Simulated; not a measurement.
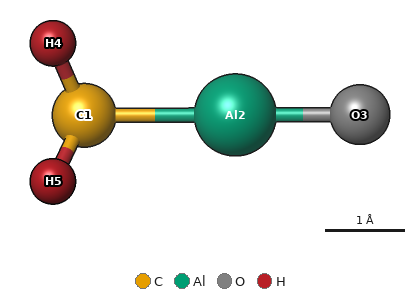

Fig. 1: The input geometry (ball-and-stick view, seen on its broad side; atoms are numbered from 1 in the order of the input). Sticks mark near contacts. Bond lengths as drawn: Al–C 1.93 Å, Al–O 1.60 Å and C–H 1.09 Å.

## Geometry relaxation, with input and output: CH2AlO

CH2AlO, multiplicity 2, computed with B3LYP/def2-SVP, UKS.

Figures and captions count atoms from 1; the log counts them from 0 in places.

Input file
```yaml
crystal:
  periodic: [false, false, false]
  atoms:
    - {symbol: C, position_ang: [-0.412500, 0.498200, -0.315400]}
    - {symbol: Al, position_ang: [0.696700, -0.841400, 0.532500]}
    - {symbol: O, position_ang: [1.611700, -1.946300, 1.232100]}
    - {symbol: H, position_ang: [0.065200, 1.479100, -0.263900]}
    - {symbol: H, position_ang: [-1.383600, 0.560900, 0.180800]}
basis:
  gaussian:
    orbitals: def2-SVP
magnetization:
  spin_polarized: true
  initial_magnetization: 1
hamiltonian:
  xc: {name: B3LYP}
relax: {}
```

Command:
```bash
dft run molecule.yaml --threads 1 --pin off --max-ram 3480MiB --events-out events.jsonl --progress --plain --runs-dir runs
```

Log
```
The last accepted step is kept in runs//last_step.txt (removed where the run ends without a failure and the disk answers)
Functional definition: B3LYP
  name "B3LYP"
  parameter a0 = 0.2
  parameter ax = 0.72
  parameter ac = 0.81
  exchange = (1 - a0 - ax)*slater_x + ax*b88_x + a0*exact_x
  correlation = (1 - ac)*vwn_rpa_c + ac*lyp_c
582 factors; integrals over basis functions are off by at most 3.3e-4 eV
mean field evaluation 1: about -9694.3371 eV, gradient 5.4e1 eV
mean field evaluation 2: about -9536.9127 eV, gradient 1.3e2 eV
mean field evaluation 4: about -9705.9007 eV, gradient 1.4e1 eV
mean field evaluation 8: about -9707.1237 eV, gradient 3.2e-1 eV
mean field evaluation 16: about -9707.1251 eV, gradient 3.4e-4 eV
mean field -9707.12510203 eV, -356.7302677737 hartree, gradient 6.3e-5 eV, S^2 0.757413; 0 other end points of the search recorded, 0 dependent functions left out
the calculation of the forces begins
reference -9707.12530521 eV, -356.7302752406 hartree; 15, 14 occupied and 41, 42 virtual orbitals, 582 factors
relax step   1: F+E_penalty+E_count = -9707.12510203 eV  Δ(F+E_penalty+E_count) = +0.000e0 eV  max|allowed force component| = 1.492e0 eV/Å  Δτ_max = 0.0000 Å  (32 SCF iters, accepted)
these checks for a lower state are left out or cut short: starts, cluster_reference, orbital_swaps, neighbouring_geometries, increment
582 factors; integrals over basis functions are off by at most 5.0e-4 eV
mean field -9707.33106839 eV, -356.7378368982 hartree, gradient 2.2e-5 eV, S^2 0.756213; 0 other end points of the search recorded, 0 dependent functions left out
the calculation of the forces begins
reference -9707.33128140 eV, -356.7378447261 hartree; 15, 14 occupied and 41, 42 virtual orbitals, 582 factors
relax step   2: F+E_penalty+E_count = -9707.33106839 eV  Δ(F+E_penalty+E_count) = -2.060e-1 eV  max|allowed force component| = 1.565e0 eV/Å  Δτ_max = 0.1949 Å  (38 SCF iters, accepted)
these checks for a lower state are left out or cut short: starts, cluster_reference, orbital_swaps, neighbouring_geometries, increment
582 factors; integrals over basis functions are off by at most 4.6e-4 eV
mean field evaluation 32: about -9707.3899 eV, gradient 2.8e-4 eV
mean field -9707.38991660 eV, -356.7399995299 hartree, gradient 1.2e-5 eV, S^2 0.757907; 0 other end points of the search recorded, 0 dependent functions left out
the calculation of the forces begins
reference -9707.39013128 eV, -356.7400074193 hartree; 15, 14 occupied and 41, 42 virtual orbitals, 582 factors
relax step   3: F+E_penalty+E_count = -9707.38991660 eV  Δ(F+E_penalty+E_count) = -5.885e-2 eV  max|allowed force component| = 1.278e0 eV/Å  Δτ_max = 0.0488 Å  (37 SCF iters, accepted)
these checks for a lower state are left out or cut short: starts, cluster_reference, orbital_swaps, neighbouring_geometries, increment
582 factors; integrals over basis functions are off by at most 5.5e-4 eV
mean field -9707.38939168 eV, -356.7399802394 hartree, gradient 3.1e-5 eV, S^2 0.756345; 0 other end points of the search recorded, 0 dependent functions left out
the calculation of the forces begins
reference -9707.38960583 eV, -356.7399881094 hartree; 15, 14 occupied and 41, 42 virtual orbitals, 582 factors
relax step   4: F+E_penalty+E_count = -9707.38939168 eV  Δ(F+E_penalty+E_count) = +5.249e-4 eV  max|allowed force component| = 1.220e0 eV/Å  Δτ_max = 0.1786 Å  (35 SCF iters, rejected (line search))
these checks for a lower state are left out or cut short: starts, cluster_reference, orbital_swaps, neighbouring_geometries, increment
582 factors; integrals over basis functions are off by at most 4.2e-4 eV
mean field -9707.46796700 eV, -356.7428678290 hartree, gradient 2.3e-5 eV, S^2 0.756294; 0 other end points of the search recorded, 0 dependent functions left out
the calculation of the forces begins
reference -9707.46818219 eV, -356.7428757371 hartree; 15, 14 occupied and 41, 42 virtual orbitals, 582 factors
relax step   5: F+E_penalty+E_count = -9707.46796700 eV  Δ(F+E_penalty+E_count) = -7.805e-2 eV  max|allowed force component| = 5.188e-2 eV/Å  Δτ_max = 0.0889 Å  (34 SCF iters, accepted)
these checks for a lower state are left out or cut short: starts, cluster_reference, orbital_swaps, neighbouring_geometries, increment
582 factors; integrals over basis functions are off by at most 4.2e-4 eV
mean field -9707.46825184 eV, -356.7428782967 hartree, gradient 1.2e-5 eV, S^2 0.756324; 0 other end points of the search recorded, 0 dependent functions left out
the calculation of the forces begins
reference -9707.46846706 eV, -356.7428862060 hartree; 15, 14 occupied and 41, 42 virtual orbitals, 582 factors
relax step   6: F+E_penalty+E_count = -9707.46825184 eV  Δ(F+E_penalty+E_count) = -2.848e-4 eV  max|allowed force component| = 1.358e-2 eV/Å  Δτ_max = 0.0039 Å  (30 SCF iters, accepted)
these checks for a lower state are left out or cut short: starts, cluster_reference, orbital_swaps, neighbouring_geometries, increment
582 factors; integrals over basis functions are off by at most 4.2e-4 eV
mean field -9707.46834294 eV, -356.7428816446 hartree, gradient 1.5e-5 eV, S^2 0.756336; 0 other end points of the search recorded, 0 dependent functions left out
the calculation of the forces begins
reference -9707.46855818 eV, -356.7428895545 hartree; 15, 14 occupied and 41, 42 virtual orbitals, 582 factors
relax step   7: F+E_penalty+E_count = -9707.46834294 eV  Δ(F+E_penalty+E_count) = -9.110e-5 eV  max|allowed force component| = 1.003e-3 eV/Å  Δτ_max = 0.0053 Å  (28 SCF iters, accepted)
582 factors; integrals over basis functions are off by at most 4.2e-4 eV
mean field evaluation 64: about -9694.6682 eV, gradient 5.4e1 eV
```

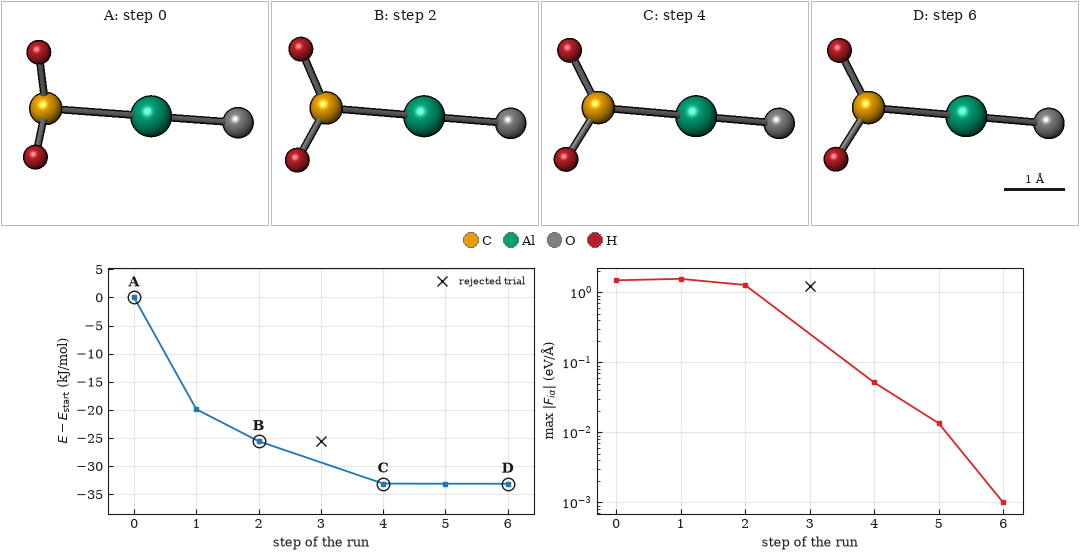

Fig. 2: Frames of the relaxation (ball-and-stick view, seen at a tilt) above the curves, on which the letters mark them (the first geometry is step 0 here and step 1 in the log).

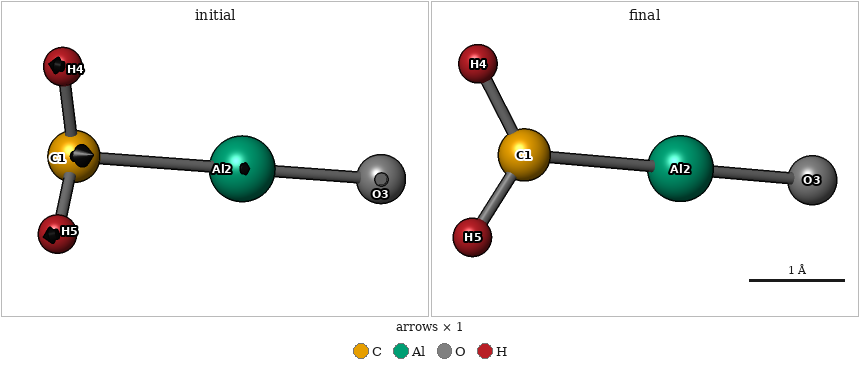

Fig. 3: Before (left) and after (right) the relaxation, at one scale (ball-and-stick view, seen at a tilt). The black arrows give the displacements, at true length. C1 moves most after the best rigid fit: 0.32 Å. By element the largest moves are C 0.32 Å, H 0.18 Å, O 0.12 Å, Al 0.10 Å. Among the contacts that change: C1–Al2 1.935 → 1.906 Å, Al2–O3 1.596 → 1.609 Å, C1–H4 1.092 → 1.097 Å. Among the angles that change: Al2–C1–H4 110.5° → 123.2°, H4–C1–H5 108.4° → 113.7°. The energy falls by 33.1 kJ/mol in 6 geometry steps. Largest force component: 1.5 eV/Å at the start, 0.001 eV/Å at the end. The line search rejected the trial step at point 3 (counted from 0) and went back. (Atoms are counted from 1 in the order of the input.)

```
mean field -9707.46834294 eV, -356.7428816446 hartree, gradient 1.5e-5 eV, S^2 0.756336; 1 other end points of the search recorded, 0 dependent functions left out
the calculation of the forces begins
reference -9707.46855818 eV, -356.7428895545 hartree; 15, 14 occupied and 41, 42 virtual orbitals, 582 factors
Total energy: -9707.46855818 eV, -356.7428895545 hartree
Atom 0 at    -0.370295     0.580329    -0.008191 Å, force     0.000495    -0.000535     0.000571 eV/Å
Atom 1 at     0.726676    -0.842988     0.626845 Å, force     0.000565    -0.000533     0.000736 eV/Å
Atom 2 at     1.652777    -2.044361     1.163460 Å, force     0.000233    -0.000443    -0.000153 eV/Å
Atom 3 at     0.035042     1.504638    -0.438481 Å, force    -0.000290     0.000986    -0.000688 eV/Å
Atom 4 at    -1.466700     0.552883     0.022467 Å, force    -0.001003     0.000524    -0.000465 eV/Å
Dipole moment:    -0.595633     0.772682    -0.345117 e Å
```

Trajectory as extended XYZ (Å, eV, eV/Å), 7 frames, from step=1 to step=7
```
5
Properties=species:S:1:pos:R:3:forces:R:3 step=1 energy=-9707.12510
C    -0.4125    0.4982   -0.3154    0.6146  -0.2513   1.4925
Al    0.6967   -0.8414    0.5325   -0.4049   0.2730  -0.7558
O     1.6117   -1.9463    1.2321    0.3549  -0.4092   0.3116
H     0.0652    1.4791   -0.2639    0.0490   0.4046  -0.6256
H    -1.3836    0.5609    0.1808   -0.6137  -0.0171  -0.4226
5
Properties=species:S:1:pos:R:3:forces:R:3 step=2 energy=-9707.33107
C    -0.3670    0.5177   -0.1269   -0.8576   1.5647   0.4389
Al    0.7444   -0.8846    0.5987   -0.2996   0.3402  -0.2736
O     1.6688   -2.0463    1.2116    0.0606  -0.0811   0.0301
H     0.0267    1.5642   -0.3922   -0.3060  -1.4531   0.1644
H    -1.4954    0.5996    0.0750    1.4026  -0.3708  -0.3599
5
Properties=species:S:1:pos:R:3:forces:R:3 step=3 energy=-9707.38992
C    -0.3670    0.5358   -0.0895   -0.7965   1.2778   0.0447
Al    0.7164   -0.8478    0.5833    0.9915  -1.2755   0.5968
O     1.6615   -2.0392    1.2026   -0.7470   0.9322  -0.5091
H     0.0497    1.5365   -0.4004   -0.3572  -0.8684   0.1281
H    -1.4830    0.5651    0.0701    0.9093  -0.0661  -0.2605
5
Properties=species:S:1:pos:R:3:forces:R:3 step=4 energy=-9707.38939 accepted=F
C    -0.3608    0.6055    0.0748   -0.8434   0.8280  -1.0378
Al    0.7405   -0.8513    0.6547   -0.1120   0.1782   0.0031
O     1.6653   -2.0726    1.1460   -0.0042   0.0060  -0.0013
H     0.0273    1.5168   -0.4884   -0.2605  -0.9753   0.7452
H    -1.4949    0.5521   -0.0211    1.2201  -0.0370   0.2908
5
Properties=species:S:1:pos:R:3:forces:R:3 step=5 energy=-9707.46797
C    -0.3720    0.5807   -0.0129    0.0395  -0.0479   0.0294
Al    0.7275   -0.8477    0.6197   -0.0347   0.0519  -0.0059
O     1.6538   -2.0434    1.1690   -0.0049   0.0017  -0.0124
H     0.0370    1.5077   -0.4359   -0.0282  -0.0207   0.0031
H    -1.4689    0.5533    0.0263    0.0282   0.0151  -0.0142
5
Properties=species:S:1:pos:R:3:forces:R:3 step=6 energy=-9707.46825
C    -0.3701    0.5786   -0.0110   -0.0066   0.0120   0.0031
Al    0.7272   -0.8460    0.6224   -0.0038   0.0088   0.0057
O     1.6535   -2.0437    1.1671   -0.0031   0.0012  -0.0076
H     0.0334    1.5062   -0.4364    0.0108  -0.0085  -0.0018
H    -1.4666    0.5555    0.0240    0.0027  -0.0136   0.0006
5
Properties=species:S:1:pos:R:3:forces:R:3 step=7 energy=-9707.46834
C    -0.3703    0.5803   -0.0082    0.0005  -0.0005   0.0006
Al    0.7267   -0.8430    0.6268    0.0006  -0.0005   0.0007
O     1.6528   -2.0444    1.1635    0.0002  -0.0004  -0.0002
H     0.0350    1.5046   -0.4385   -0.0003   0.0010  -0.0007
H    -1.4667    0.5529    0.0225   -0.0010   0.0005  -0.0005
```

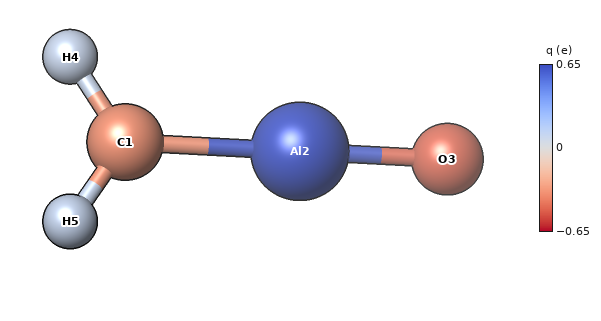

Fig. 4: Mulliken charges, as the colour of each atom (ball-and-stick view, seen at a tilt; atoms are numbered from 1 in the order of the input). By element: C −0.34, Al +0.62, O −0.46 and H +0.09 e.

Key numbers

- outcome: converged
- total energy: −356.742890 hartree
- basis functions: 56
- largest force: 0.001 eV/Å
- ⟨S²⟩: 0.756
- SCF solution under orbital rotations: stable
- dipole moment: 4.97 D
- hardware: 1 thread of Arm Neoverse V1, 112 GiB of memory available, shared host
- wall time: 21 s
- peak memory: 0.14 GiB
